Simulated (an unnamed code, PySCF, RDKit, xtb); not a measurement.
# CH2I2: from the formula to a structure, part 2 of 2

Task: start from the formula CH2I2, draw up candidate structures, narrow them down in stages, and characterise the one that lies lowest at 298.15 K.

xtb, the unnamed code and PySCF; isolated molecules. The steps go on from the part before.

## Step 13: Frequencies after a tight-binding relaxation (GFN2-xTB)

The input, start.xyz:

```xyz
5
c645
C     -0.610177    -0.191622     0.048332
I      0.413637     0.077425    -1.835776
I      0.464789    -1.278379     1.575895
H     -1.535852    -0.752049    -0.160797
H     -0.822465     0.812395     0.450306
```

Started as:

```console
$ xtb start.xyz --gfn 2 --ohess tight
```

Log, shortened:

```text
* xtb version 6.7.1
[...]
          :  # basis functions                  26          :
[...]
          :  # electrons                        20          :
[...]
          :  Hamiltonian                  GFN2-xTB          :
[...]
          :  net charge                          0          :
          :  unpaired electrons                  0          :
[...]
   *** convergence criteria satisfied after 12 iterations ***
[...]
   *** GEOMETRY OPTIMIZATION CONVERGED AFTER 9 ITERATIONS ***
[...]
   *** convergence criteria satisfied after 3 iterations ***
[...]
         ::                     SUMMARY                     ::
         :::::::::::::::::::::::::::::::::::::::::::::::::::::
         :: total energy             -10.764952876283 Eh    ::
         :: gradient norm              0.000005883496 Eh/a0 ::
         :: HOMO-LUMO gap              3.890369544924 eV    ::
         ::.................................................::
         :: SCC energy               -10.813598634020 Eh    ::
         :: -> isotropic ES            0.003827206022 Eh    ::
         :: -> anisotropic ES          0.002903975967 Eh    ::
         :: -> anisotropic XC          0.001167311826 Eh    ::
         :: -> dispersion             -0.003528806115 Eh    ::
         :: repulsion energy           0.048645757737 Eh    ::
         :: add. restraining           0.000000000000 Eh    ::
         :: total charge               0.000000000000 e     ::
         :::::::::::::::::::::::::::::::::::::::::::::::::::::
[...]
        10        2.0000           -0.4253261             -11.5737 (HOMO)
        11                         -0.2823576              -7.6833 (LUMO)
[...]
     #   Z          covCN         q      C6AA      α(0)
     1   6          3.763     0.033    20.069     6.386
     2  53          1.363    -0.089   378.500    33.584
     3  53          1.363    -0.089   378.501    33.584
     4   1          0.940     0.072     2.056     2.242
     5   1          0.940     0.072     2.056     2.242
[...]
          | TOTAL ENERGY              -10.764952876283 Eh   |
          | TOTAL ENTHALPY            -10.733325896340 Eh   |
          | TOTAL FREE ENERGY         -10.768492717453 Eh   |
          | GRADIENT NORM               0.000005879518 Eh/α |
[...]
```

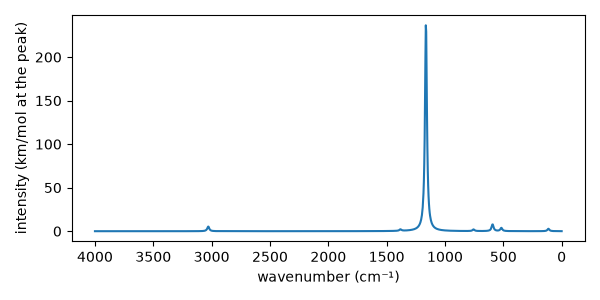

Harmonic infrared spectrum, unscaled, lines broadened by 10 cm⁻¹.

## Step 14: Electronic excitations (TD-CAM-B3LYP/def2-SVPD)

An in-house driver calls PySCF's response routines at TD-CAM-B3LYP/def2-SVPD; it has no typed input.

Log:

```text
coarse grid: 26176 points
cycle   1  E = -631.7803883688  dE = -6.056e+01  |g| = 4.046e+00  |ddm| = 1.278e+01
cycle   2  E = -630.7761085578  dE =  1.004e+00  |g| = 3.663e+00  |ddm| = 1.175e+01
cycle   3  E = -634.1186037446  dE = -3.342e+00  |g| = 1.178e+00  |ddm| = 6.037e+00
cycle   4  E = -634.5624524373  dE = -4.438e-01  |g| = 5.589e-01  |ddm| = 1.849e+00
cycle   5  E = -634.6457131686  dE = -8.326e-02  |g| = 1.054e-01  |ddm| = 7.136e-01
cycle   6  E = -634.6492720830  dE = -3.559e-03  |g| = 3.217e-02  |ddm| = 1.919e-01
cycle   7  E = -634.6496113395  dE = -3.393e-04  |g| = 5.671e-03  |ddm| = 4.778e-02
cycle   8  E = -634.6496301952  dE = -1.886e-05  |g| = 9.302e-04  |ddm| = 1.400e-02
cycle   9  E = -634.6496310378  dE = -8.426e-07  |g| = 2.207e-04  |ddm| = 3.544e-03
final grid: 50040 points
cycle  10  E = -634.6496453027  dE = -5.805e-08  |g| = 8.393e-05  |ddm| = 1.011e-03
cycle  11  E = -634.6496453117  dE = -9.043e-09  |g| = 4.770e-05  |ddm| = 3.437e-04
cycle  12  E = -634.6496453131  dE = -1.403e-09  |g| = 2.265e-05  |ddm| = 1.209e-04
cycle  13  E = -634.6496453136  dE = -4.843e-10  |g| = 1.771e-05  |ddm| = 9.904e-05
converged SCF energy = -634.6496453136

Static polarisability (au): isotropic 84.861, principal 67.235 71.758 115.591

Singlet excitations
state   eV       nm        f      main configurations
  1   4.1874    296.1   0.02499   H->L 0.90
  2   4.2944    288.7   0.00000   H-1->L 0.91
  3   4.4372    279.4   0.00000   H-2->L 0.87, H-1->L+1 0.10
  4   4.5799    270.7   0.00038   H-3->L 0.83, H->L+1 0.14
  5   5.8088    213.4   0.00292   H->L+1 0.78, H-3->L 0.15
  6   5.9963    206.8   0.00000   H-1->L+1 0.82, H-2->L 0.10
  7   6.1661    201.1   0.01193   H-2->L+1 0.85
  8   6.3583    195.0   0.06232   H-3->L+1 0.77, H->L+2 0.08

Triplet excitations (Tamm-Dancoff, eV): 3.5609 3.7552 3.8702
```

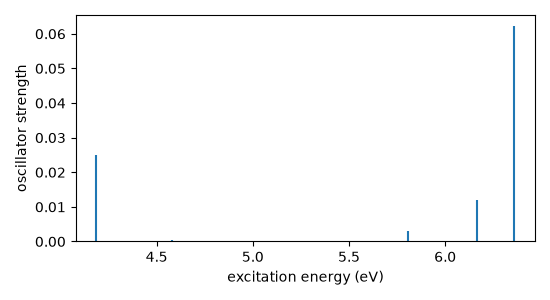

Vertical excitations as sticks.

The roots found:

```tsv
excited state	energy (eV)	strength
1	4.187	0.0250
2	4.294	0.0000
3	4.437	0.0000
4	4.580	0.0004
5	5.809	0.0029
6	5.996	0.0000
7	6.166	0.0119
8	6.358	0.0623
```

## Step 15: The cation at the same geometry (PBE0/def2-TZVPD)

The input, input.yaml:

```yaml
crystal:
  periodic: [false, false, false]
  atoms:
    - {symbol: C, position_ang: [-0.610177, -0.191622, 0.048332]}
    - {symbol: I, position_ang: [0.413637, 0.077425, -1.835776]}
    - {symbol: I, position_ang: [0.464789, -1.278379, 1.575895]}
    - {symbol: H, position_ang: [-1.535852, -0.752049, -0.160797]}
    - {symbol: H, position_ang: [-0.822465, 0.812395, 0.450306]}
basis:
  gaussian:
    orbitals: def2-TZVPD
total_charge: 1
magnetization:
  spin_polarized: true
  initial_magnetization: 1
hamiltonian:
  xc: pbe0
```

Started as:

```console
$ dft run input.yaml --threads 1 --pin off --max-ram 2610MiB --events-out events.jsonl --progress --plain --runs-dir runs
```

Log:

```text
Warning: RAYON_NUM_THREADS=1 ignored (pool sized by the plan → 1); use --threads N
[... 2 set-up lines as earlier in the session ...]
  parameter a = 0.25
  parameter kappa = 0.804
  parameter beta = 0.06672455060314922
  exchange = (1 - a)*pbe_x(kappa = kappa, mu = beta*pi^2/3) + a*exact_x
  correlation = pbe_c(beta = beta)
1194 factors; their error is unknown
mean field evaluation 1: about -17251.6773 eV, gradient 4.7e1 eV
mean field evaluation 2: about -17216.0631 eV, gradient 8.4e1 eV
mean field evaluation 4: about -17261.3927 eV, gradient 5.2e0 eV
mean field evaluation 8: about -17261.5139 eV, gradient 1.4e-1 eV
mean field evaluation 16: about -17261.9751 eV, gradient 7.2e-4 eV
mean field evaluation 32: about -17261.9751 eV, gradient 6.7e-5 eV
mean field evaluation 64: about -17261.7987 eV, gradient 2.6e-1 eV
mean field -17261.97514209 eV, -634.3658858849 hartree, gradient 8.8e-6 eV, S^2 0.759416; 7 other end points of the search recorded, 0 dependent functions left out
reference -17261.97516831 eV, -634.3658868485 hartree; 29, 28 occupied and 144, 145 virtual orbitals, 1194 factors
Total energy: -17261.97516831 eV, -634.3658868485 hartree
```

Wall time 53 s (1 thread of Arm Neoverse V2, shared host); peak memory 0.74 GiB.

Difference from the parent: 9.36 eV.

## Step 16: The anion at the same geometry (PBE0/def2-TZVPD)

The input, input.yaml:

```yaml
basis:
  gaussian:
    orbitals: def2-TZVPD
crystal:
  periodic: [false, false, false]
  atoms:
    - symbol: C
      position_ang: [-0.610177, -0.191622, 0.048332]
    - symbol: I
      position_ang: [0.413637, 0.077425, -1.835776]
    - symbol: I
      position_ang: [0.464789, -1.278379, 1.575895]
    - symbol: H
      position_ang: [-1.535852, -0.752049, -0.160797]
    - symbol: H
      position_ang: [-0.822465, 0.812395, 0.450306]
total_charge: -1
magnetization:
  spin_polarized: true
  initial_magnetization: 1
hamiltonian:
  xc: {name: PBE0}
scf:
  lower_state_search: "off"
```

Started as:

```console
$ dft run input.yaml --threads 1 --pin off --max-ram 2610MiB --events-out events.jsonl --progress --plain --runs-dir runs
```

Log, shortened:

```text
Warning: RAYON_NUM_THREADS=1 ignored (pool sized by the plan → 1); use --threads N
[... 2 set-up lines as earlier in the session ...]
[...]
1194 factors; their error is unknown
[...]
mean field -17271.91750093 eV, -634.7312608332 hartree, gradient 9.3e-6 eV, S^2 0.754579; 0 other end points of the search recorded, 0 dependent functions left out
reference -17271.91753901 eV, -634.7312622322 hartree; 30, 29 occupied and 143, 144 virtual orbitals, 1194 factors
Total energy: -17271.91753901 eV, -634.7312622322 hartree
Checks for a lower state left out: stability, starts, cluster_reference, orbital_swaps, neighbouring_geometries, increment
```

Run time: 8.1 s. Hardware: 1 thread of Arm Neoverse V2, shared host.

Parent less the species with the added electron: 0.58 eV.

## Step 17: The triplet at the same geometry (PBE0/def2-TZVPD)

The input, input.yaml:

```yaml
basis:
  gaussian:
    orbitals: def2-TZVPD
crystal:
  periodic: [false, false, false]
  atoms:
    - {symbol: C, position_ang: [-0.610177, -0.191622, 0.048332]}
    - {symbol: I, position_ang: [0.413637, 0.077425, -1.835776]}
    - {symbol: I, position_ang: [0.464789, -1.278379, 1.575895]}
    - {symbol: H, position_ang: [-1.535852, -0.752049, -0.160797]}
    - {symbol: H, position_ang: [-0.822465, 0.812395, 0.450306]}
hamiltonian:
  xc: pbe0
magnetization:
  spin_polarized: true
  initial_magnetization: 2
```

Started as:

```console
$ dft run input.yaml --threads 1 --pin off --max-ram 2610MiB --events-out events.jsonl --progress --plain --runs-dir runs
```

Log, shortened:

```text
Warning: RAYON_NUM_THREADS=1 ignored (pool sized by the plan → 1); use --threads N
[... 7 set-up lines as earlier in the session ...]
1194 factors; their error is unknown
mean field evaluation 1: about -17262.1598 eV, gradient 3.3e1 eV
mean field evaluation 2: about -17241.5044 eV, gradient 6.3e1 eV
mean field evaluation 4: about -17267.2939 eV, gradient 3.6e0 eV
mean field evaluation 8: about -17267.3513 eV, gradient 1.2e-1 eV
mean field evaluation 16: about -17267.8179 eV, gradient 3.7e-3 eV
mean field evaluation 32: about -17267.8179 eV, gradient 3.5e-5 eV
mean field evaluation 64: about -17267.7294 eV, gradient 2.8e0 eV
mean field -17267.81794874 eV, -634.5806050690 hartree, gradient 1.2e-5 eV, S^2 2.007543; 7 other end points of the search recorded, 0 dependent functions left out
reference -17267.81800468 eV, -634.5806071245 hartree; 30, 28 occupied and 143, 145 virtual orbitals, 1194 factors
Total energy: -17267.81800468 eV, -634.5806071245 hartree
```

Wall time 54 s (1 thread of Arm Neoverse V2, shared host); peak memory 0.74 GiB.

It lies 3.52 eV above the singlet.

## Step 18: Stability of the closed-shell solution (PBE0/def2-SVP)

The input, run.py:

```python
from pyscf import gto, dft

mol = gto.M(
    atom='''
C     -0.610177    -0.191622     0.048332
I      0.413637     0.077425    -1.835776
I      0.464789    -1.278379     1.575895
H     -1.535852    -0.752049    -0.160797
H     -0.822465     0.812395     0.450306
''',
    spin=0,
    max_memory=1860,
    verbose=3,
    basis='def2-svp',
    ecp={'I': 'def2-svp'},
)

ks = dft.RKS(mol)
ks.xc = 'pbe0'
ks = ks.density_fit(auxbasis='def2-universal-jkfit')
ks.max_cycle = 100
ks.grids.level = 3
ks.kernel()
if not ks.converged:
    ks = ks.newton().run(ks.mo_coeff, ks.mo_occ)

energy = ks.e_tot
print('Final energy', energy)
mo_i, mo_e, stable_i, stable_e = ks.stability(internal=True, external=True, return_status=True)
print('stable: internal', stable_i, 'external', stable_e)
```

Started as:

```console
$ OMP_NUM_THREADS=1 python run.py
```

Log:

```text
converged SCF energy = -634.644101021759
Final energy -634.6441010217585
<class 'pyscf.df.df_jk.DFRKS'> wavefunction is stable in the internal stability analysis
<class 'pyscf.df.df_jk.DFRKS'> wavefunction is stable in the real -> complex stability analysis
<class 'pyscf.df.df_jk.DFRKS'> wavefunction is stable in the RHF/RKS -> UHF/UKS stability analysis
stable: internal True external True
```

## Step 19: Summary of results

What follows sums up all 2 parts.

| quantity | value |
| --- | --- |
| lowest structure found | ICI, singlet, C2v |
| next finalist | [CH2][I][I] ‡, singlet, 34.1 kcal/mol higher in G |
| share at equilibrium, among the finalists | 100.0 % |
| funnel | 17 starts, 6 minima at GFN2-xTB, 8 screening runs, 3 relaxed, 3 ranked |
| harmonic wavenumbers, lowest and highest (PBE-D3(BJ)/def2-SVP) | 114 and 3169 cm⁻¹ |
| rotational constants, same geometry | 0.7519, 0.01967, 0.01924 cm⁻¹ |
| dipole moment (PBE0/def2-TZVPD) | 1.15 D |
| HOMO energy (PBE0/def2-TZVPD) | -7.43 eV |
| LUMO energy (PBE0/def2-TZVPD) | -2.14 eV |
| HOMO–LUMO gap (PBE0/def2-TZVPD) | 5.29 eV |
| lowest excitation (TD-CAM-B3LYP/def2-SVPD) | 4.19 eV (f = 0.025) |
| strongest of the states computed, same level | 6.36 eV (f = 0.062) |
| lowest triplet excitation, same level, Tamm-Dancoff | 3.56 eV |
| vertical ionisation energy | 9.36 eV |
| vertical electron affinity | 0.58 eV |
| vertical triplet less singlet | +3.52 eV |

What this shows: `ICI` comes out lowest. The margin of 34.1 kcal/mol over the next finalist is beyond the usual error of the last level; it says nothing of structures that weren't ranked. Spin-orbit coupling, which matters for elements this heavy, is left out. Lowest found is not proven lowest: the search is finite, and each finalist counts with one conformer.

‡ marks the bonded skeleton alone, with all bonds drawn single: no Lewis structure was assigned that passes a check against the bond lengths.
